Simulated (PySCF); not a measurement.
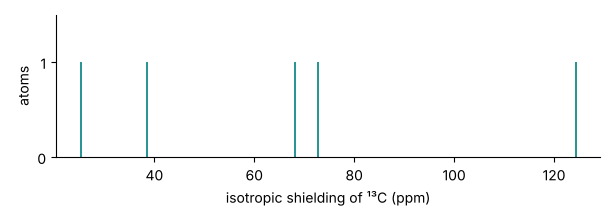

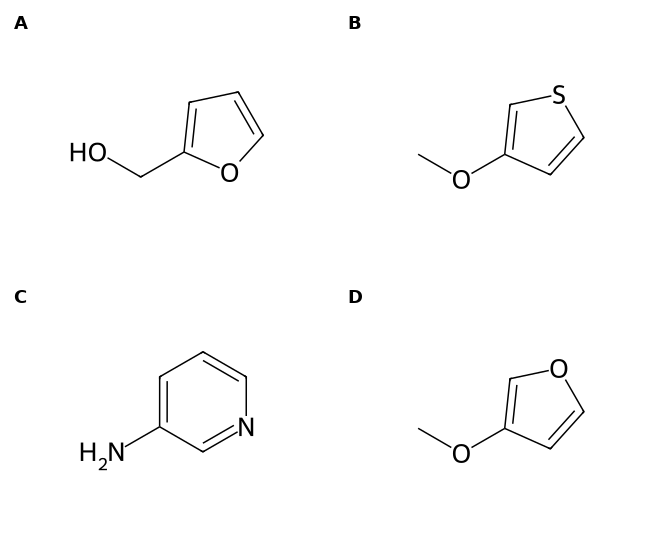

The sticks are computed shieldings of one of the molecules, for one fixed geometry (PBE0-D3(BJ)/def2-SVP) with near-equal lines merged to their mean. Low shielding means a high chemical shift. Method: GIAO PBE0/pcSseg-1 NMR shielding, non-relativistic, gas phase (PySCF 2.14.0).

Question: Match the spectrum to a structure.

Answer: A, `OCc1ccco1`. Its 5 C atoms give lines at 25.2, 38.5, 68.2, 72.7, 124.3 ppm.

Cost: 4 timed runs behind this (PBE0/pcSseg-1 NMR shielding; inputs of 13 atoms) took 11 to 15 s of wall time each, on one thread (processor not recorded).
